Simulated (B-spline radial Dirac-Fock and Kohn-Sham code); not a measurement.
No⁺ in the configuration [Rn] 5f14 6d1, which is not the ground configuration. The calculation used independent-particle rates on relativistic LDA orbitals of the hole state (multipoles to L = 3), energies from Dirac–Fock ΔSCF (a B-spline radial code).

Predict the main features of the following plot. X-ray emission lines that fill an M4 (3d3/2) hole, broadened by a Lorentzian of 7.7 eV full width. Multiplet splitting by the open shell is left out.

The strongest line is M4-N6 (Mβ) at 4.3849 keV with 84.7 % of the photons, then M4-O6 at 5.0242 keV (9.9 %), M4-N2 (Mζ2) at 3.1355 keV (3.9 %), M4-O2 at 4.6248 keV (0.97 %), M4-N3 at 3.5570 keV (0.29 %). The hole has a width of 5.14 eV and a fluorescence yield of 0.0711.

The computed plot:

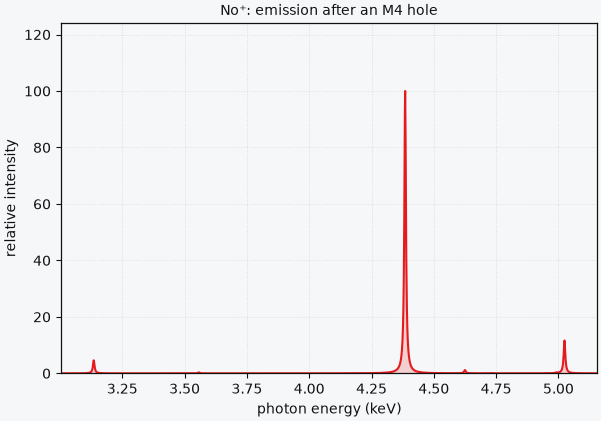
